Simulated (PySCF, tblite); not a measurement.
# 2-Butenal (C4H6O): isotopologues and vibrational averages

Aim: rotational constants, zero-point energies and shieldings of isotopologues of 2-Butenal (C4H6O) (`C/C=C/C=O`).

Programs: PySCF 2.14.0 with density-fitted response routines of our own, and tblite 0.8.0. All values are computed, except where a source is named. Atoms count from 0 throughout.

### Step 1. The molecule as given

11 atoms, charge 0, multiplicity 1; geometry from: force field or distance geometry start.

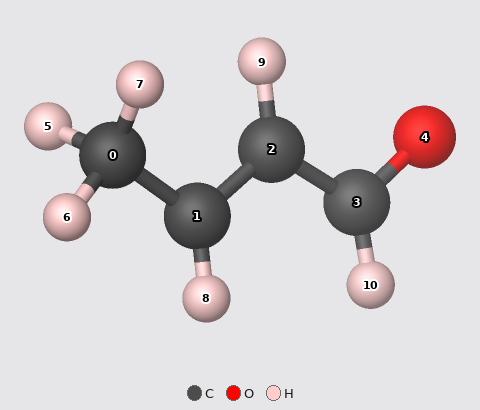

The starting geometry (carbon dark grey, oxygen red, hydrogen pink), atoms numbered.

### Step 2. GFN2-xTB relaxation, lowest of a short conformer search

Job settings and geometry (Å):

```
{"job": {"xc": "GFN2-xTB", "basis": "xTB", "kind": "relax"}, "charge": 0, "multiplicity": 1}
C     -1.686900    -0.033600     0.146900
C     -0.380600     0.159100    -0.511100
C      0.699600    -0.147900     0.329500
C      2.020300     0.025500    -0.231900
O      3.003100    -0.274700     0.587600
H     -1.942100     0.846900     0.828200
H     -2.456800     0.087300    -0.678600
H     -1.780800    -0.938400     0.756000
H     -0.223300     0.448100    -1.488900
H      0.526900    -0.462400     1.369300
H      2.242300     0.300700    -1.210800
```

Started as:

```console
$ OMP_NUM_THREADS=1 python ens_run.py task.json out
```

One launch serves the whole session.

Output:

```text
step      E/eV     max force
  0    -424.48361    7.659
  1    -425.04760    5.755
  2    -425.28366    2.199
  3    -425.33802    0.818
  4    -425.37855    0.757
  5    -425.40050    0.689
  6    -425.41104    0.239
  7    -425.41505    0.207
  8    -425.41922    0.177
  9    -425.42079    0.125
 10    -425.42241    0.142
 11    -425.42409    0.165
 12    -425.42613    0.148
 13    -425.42821    0.168
 14    -425.43038    0.162
 15    -425.43244    0.129
 16    -425.43419    0.109
 17    -425.43550    0.106
 18    -425.43657    0.090
 19    -425.43760    0.122
 20    -425.43852    0.106
 21    -425.43919    0.070
 22    -425.43964    0.075
 23    -425.44010    0.078
 24    -425.44072    0.105
 25    -425.44132    0.084
 26    -425.44169    0.043
 27    -425.44188    0.040
 28    -425.44206    0.047
 29    -425.44235    0.068
 30    -425.44277    0.076
 31    -425.44327    0.067
 32    -425.44371    0.056
 33    -425.44412    0.056
 34    -425.44462    0.070
 35    -425.44533    0.096
 36    -425.44644    0.124
 37    -425.44831    0.148
 38    -425.45139    0.209
 39    -425.45594    0.236
 40    -425.46138    0.196
 41    -425.46164    0.296
 42    -425.46173    0.385
 43    -425.46855    0.099
 44    -425.47014    0.099
 45    -425.47265    0.179
 46    -425.47403    0.104
 47    -425.47519    0.085
 48    -425.47605    0.063
 49    -425.47701    0.070
 50    -425.47757    0.052
 51    -425.47785    0.043
 52    -425.47800    0.044
 53    -425.47818    0.042
 54    -425.47841    0.046
 55    -425.47869    0.042
 56    -425.47895    0.043
 57    -425.47919    0.043
 58    -425.47946    0.044
 59    -425.47971    0.057
 60    -425.47995    0.076
 61    -425.48022    0.053
 62    -425.48065    0.043
 63    -425.48090    0.053
 64    -425.48125    0.053
 65    -425.48145    0.035
 66    -425.48158    0.037
 67    -425.48166    0.052
 68    -425.48173    0.028
 69    -425.48180    0.025
 70    -425.48184    0.016
 71    -425.48187    0.012
 72    -425.48188    0.008
 73    -425.48189    0.008
 74    -425.48190    0.005
 75    -425.48190    0.005
 76    -425.48190    0.002
```

Gain 0.998 eV; displacement 0.38 Å root mean square.

### Step 3. Tight optimisation and Hessian

Job settings and geometry (Å):

```
{"job": {"xc": "B3LYP", "basis": "pcSseg-1", "grid": 2, "temperatures": [300, 350], "kind": "geom"}, "charge": 0, "multiplicity": 1}
C     -1.748547     0.035365     0.124488
C     -0.344750     0.215775    -0.320282
C      0.727457    -0.249130     0.322298
C      2.083329    -0.041641    -0.166768
O      3.085999    -0.437483     0.372957
H     -2.220713     1.007144     0.268489
H     -2.316711    -0.487931    -0.644516
H     -1.801598    -0.528072     1.052056
H     -0.210474     0.771074    -1.241513
H      0.632531    -0.806555     1.244122
H      2.135175     0.532136    -1.115185
```

Output:

```text
step   0  E = -6291.7563511 eV  max force = 0.46234
step   1  E = -6291.7762833 eV  max force = 0.07057
step   2  E = -6291.7764982 eV  max force = 0.00739
step   3  E = -6291.7765005 eV  max force = 0.00104
step   4  E = -6291.7765005 eV  max force = 0.00104
step   5  E = -6291.7765007 eV  max force = 0.00024
harmonic wavenumbers (cm-1): 132.5 201.3 208.9 298.9 463.1 547.5 800.9 942.4 1009.3 1030.9 1070.4 1090.9 1161.9 1276.2 1327.4 1403.7 1416.5 1467.9 1474.8 1702.1 1775.1 2856.0 3012.0 3062.6 3099.6 3116.2 3152.1
```

Wall time 9 min (1 thread of Intel Xeon Platinum 8488C, shared host); peak memory 0.63 GiB.

### Step 4. Displacements along the modes, parent

Job settings and geometry (Å):

```
{"job": {"xc": "B3LYP", "basis": "pcSseg-1", "grid": 2, "temperatures": [300, 350], "kind": "vib", "mass_numbers": [12, 12, 12, 12, 16, 1, 1, 1, 1, 1, 1]}, "charge": 0, "multiplicity": 1}
C     -1.761328     0.038039     0.121373
C     -0.341364     0.205351    -0.306690
C      0.736464    -0.259630     0.337392
C      2.093504    -0.034719    -0.178138
O      3.105757    -0.429848     0.358908
H     -2.240391     1.016213     0.261460
H     -2.339930    -0.481543    -0.654012
H     -1.845407    -0.526772     1.054552
H     -0.181315     0.761582    -1.234522
H      0.655484    -0.822458     1.267320
H      2.140224     0.544467    -1.131499
```

Output:

```text
mode    cm-1    km/mol   phi_rrr   E(+)/cm-1  E(-)/cm-1
  1    132.46     1.35       1.5      29.64      29.04
  2    201.27     0.57       0.8      48.57      48.20
  3    208.87     6.40     -10.7      37.80      38.47
  4    298.89     9.54       1.2      54.64      54.51
  5    463.06     2.42     -37.8      82.07      84.81
  6    547.46    10.45     -14.4      98.14      99.17
  7    800.93     0.00      -0.1     145.58     145.40
  8    942.45    29.01     -58.6     167.98     172.17
  9   1009.28    44.16       0.6     183.01     182.72
 10   1030.85     2.53      -2.2     186.50     186.42
 11   1070.41     1.08      -0.6     193.25     192.95
 12   1090.90    20.19      44.6     198.19     194.97
 13   1161.91    59.51    -124.9     204.76     213.78
 14   1276.24     0.42      43.9     231.84     228.64
 15   1327.39     3.65     -79.7     236.47     242.19
 16   1403.71     5.42     -96.2     249.47     256.40
 17   1416.53     3.17      58.2     257.46     253.25
 18   1467.94    12.67       4.6     264.48     264.13
 19   1474.83    23.85     -38.2     264.09     266.83
 20   1702.13    49.07    -314.6     295.51     318.15
 21   1775.09   300.02     543.3     339.91     300.85
 22   2855.95   108.43   -1976.7     449.22     591.00
 23   3011.95    10.54   -1104.5     504.30     583.74
 24   3062.56     8.23       3.5     554.39     554.10
 25   3099.63     0.25    1258.8     605.74     515.28
 26   3116.19    20.76      26.4     564.11     562.24
 27   3152.06     4.76   -1940.9     503.29     642.56
```

Wall time 9.8 min (1 thread of Intel Xeon Platinum 8488C, shared host); peak memory 0.61 GiB.

### Step 5. Displacements along the modes, 2H at atom 8

Changed since step 4:

```diff
@@ -1,2 +1,2 @@
-{"job": {"xc": "B3LYP", "basis": "pcSseg-1", "grid": 2, "temperatures": [300, 350], "kind": "vib", "mass_numbers": [12, 12, 12, 12, 16, 1, 1, 1, 1, 1, 1]}, "charge": 0, "multiplicity": 1}
+{"job": {"xc": "B3LYP", "basis": "pcSseg-1", "grid": 2, "temperatures": [300, 350], "kind": "vib", "mass_numbers": [12, 12, 12, 12, 16, 1, 1, 1, 2, 1, 1]}, "charge": 0, "multiplicity": 1}
 C     -1.761328     0.038039     0.121373
```

Output:

```text
mode    cm-1    km/mol   phi_rrr   E(+)/cm-1  E(-)/cm-1
  1    132.46     1.36       1.5      29.59      29.00
  2    198.44     0.87      -0.5      48.86      49.31
  3    205.76     6.23      10.6      37.89      37.24
  4    290.85     9.10       1.9      53.34      53.26
  5    456.58     2.27     -36.5      80.96      83.60
  6    543.58    11.00     -14.2      97.45      98.47
  7    704.37     3.87       0.3     127.74     127.75
  8    844.66    19.35     -39.0     151.04     153.83
  9    931.02    30.97       0.4     169.99     169.82
 10   1026.18     2.38      -2.5     185.95     185.77
 11   1054.78     3.80       0.2     190.12     190.37
 12   1082.85    14.64     -46.7     193.47     196.87
 13   1086.66     4.92     -60.0     193.59     197.89
 14   1165.25    66.85    -124.2     205.36     214.32
 15   1273.98     1.21     -68.0     227.42     232.34
 16   1402.83     4.97     -96.7     249.30     256.27
 17   1411.84     4.70      67.4     256.96     252.11
 18   1467.17    11.56      -4.3     264.00     264.33
 19   1474.64    23.29      39.2     266.83     264.03
 20   1682.65    54.13     322.7     314.95     291.72
 21   1775.05   298.42    -544.5     300.80     339.95
 22   2293.31     5.40   -1214.2     372.14     459.35
 23   2856.01   109.90   -1977.3     449.21     591.03
 24   3012.00    10.39   -1104.2     504.32     583.73
 25   3062.55     8.25      -3.5     554.09     554.39
 26   3109.12    10.31    1393.5     613.69     513.69
 27   3151.92     3.87   -1951.7     502.91     642.96
```

Run time: 10 min. Hardware: 1 thread of Intel Xeon Platinum 8488C, shared host; peak memory 0.6 GiB.

### Step 6. Vibrational averages by isotopologue

Job settings and geometry (Å):

```
{"job": {"xc": "B3LYP", "basis": "pcSseg-1", "grid": 2, "temperatures": [300, 350], "kind": "iso"}, "charge": 0, "multiplicity": 1}
C     -1.761328     0.038039     0.121373
C     -0.341364     0.205351    -0.306690
C      0.736464    -0.259630     0.337392
C      2.093504    -0.034719    -0.178138
O      3.105757    -0.429848     0.358908
H     -2.240391     1.016213     0.261460
H     -2.339930    -0.481543    -0.654012
H     -1.845407    -0.526772     1.054552
H     -0.181315     0.761582    -1.234522
H      0.655484    -0.822458     1.267320
H      2.140224     0.544467    -1.131499
```

Output:

```text
parent
  Be/MHz 33045.616 2174.532 2066.262
  B0/MHz 32682.043 2162.595 2054.734
  ZPE/cm-1 19550.5
  <sigma>(0 K)/ppm 153.157 13.989 32.949 -20.116 -388.379 28.724 28.725 28.843 24.494 24.917 21.554
2H at atom 8
  Be/MHz 28967.743 2163.46 2038.407
  B0/MHz 28683.513 2151.724 2027.151
  ZPE/cm-1 18848.3
  <sigma>(0 K)/ppm 153.296 14.434 33.044 -20.070 -388.076 28.730 28.732 28.846 24.582 24.923 21.551
```

Wall time 29 min (1 thread of Intel Xeon Platinum 8488C, shared host); peak memory 0.63 GiB. This counts the whole study up to here.

Rotational constants (MHz) at equilibrium and in the ground state:

```tsv
isotopologue	Be	B0	zero-point change (cm⁻¹)
parent	33045.6, 2174.5, 2066.3	32682.0, 2162.6, 2054.7	0.0
2H at atom 8	28967.7, 2163.5, 2038.4	28683.5, 2151.7, 2027.2	-702.2
```

Shieldings of the first species (ppm): at equilibrium, the vibrational parts at 0 K, and the averages:

```tsv
atom	equilibrium	anharmonic	harmonic	0 K	300 K	350 K
C0	157.65	0.55	-5.04	153.16	153.43	153.49
C1	18.17	-0.37	-3.81	13.99	14.43	14.51
C2	36.91	-1.25	-2.72	32.95	32.38	32.21
C3	-16.76	0.22	-3.58	-20.12	-20.21	-20.26
O4	-371.10	2.45	-19.73	-388.38	-388.38	-388.58
H5	29.40	0.12	-0.79	28.72	28.72	28.72
H6	29.40	0.12	-0.79	28.73	28.72	28.72
H7	29.52	0.05	-0.73	28.84	28.81	28.80
H8	24.98	-0.10	-0.39	24.49	24.49	24.48
H9	25.38	-0.11	-0.36	24.92	24.90	24.89
H10	22.00	-0.07	-0.38	21.55	21.53	21.52
```

Isotope effects on the shieldings at 0 K (ppb; positive means more shielded):

```tsv
atom	2H at atom 8
C0	139
C1	445
C2	95
C3	46
O4	303
H5	6
H6	6
H7	3
H8	88
H9	6
H10	-2
```

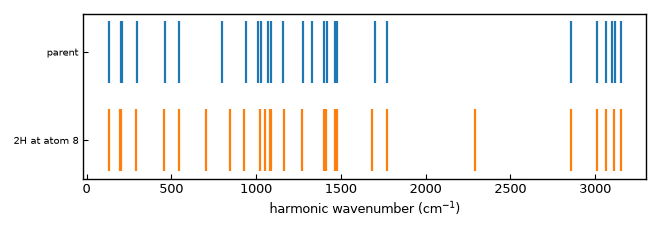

Harmonic wavenumbers of each isotopologue.

### Step 7. What came out

```
                  quantity                        value
               point group                           Cs
   B0 of the first species  32682.0, 2162.6, 2054.7 MHz
         zero-point energy                   19550 cm⁻¹
zero-point change of σ(O4)                   -17.28 ppm
```

What this shows: Zero-point motion changes the shielding of O4 most, by -17.28 ppm. The largest secondary isotope effect is 445 ppb on C1, 1 bond from the change (2H at atom 8). The job flags a low mode; perturbation theory is less sure for low modes. Internal rotors are held in one well.
